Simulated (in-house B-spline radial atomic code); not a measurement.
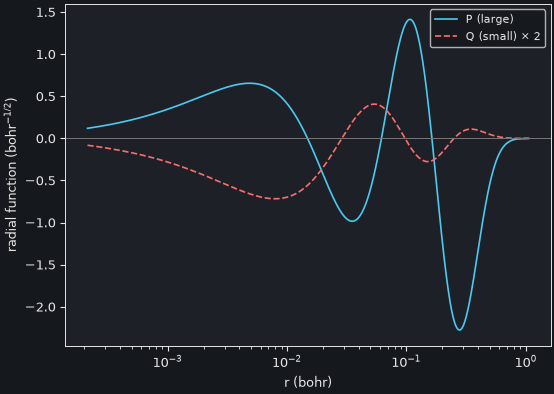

System: the plutonium ion Pu⁵⁸⁺, configuration [Kr]. All numbers are computed, not measured: Dirac-Hartree-Fock, average of configuration, Fermi nucleus, basis-set limit (an in-house B-spline radial code).

```
Z = 94
electrons = 36.0
configuration = [Ar] 3d10 4s2 4p6
hamiltonian = dirac
method = hf
spin_polarised = False
nucleus = fermi
rms_radius = 5.8948
mass_number = 244
atomic_mass = 244.064204401
speed_of_light = 137.035999084
```

The plot shows the large and small radial components of one occupied spinor.

> Which spinor (n, l, j) is it?

It is 4s1/2. The spinor has κ = −1: the large component has l = 0 and 3 radial nodes (r = 0.0149, 0.0619 and 0.164 bohr), the small one has l = 1. The small component carries 0.50 % of the norm; ⟨r⟩ = 0.282 bohr and the eigenvalue is −4365 eV. The nodes of P give n − l − 1 and its extent picks the shell; Q has as many nodes as P for κ < 0 and one more for κ > 0.

Run time: a run of the calculation behind this needed 0.6 s (wall time) on one thread (processor not recorded).
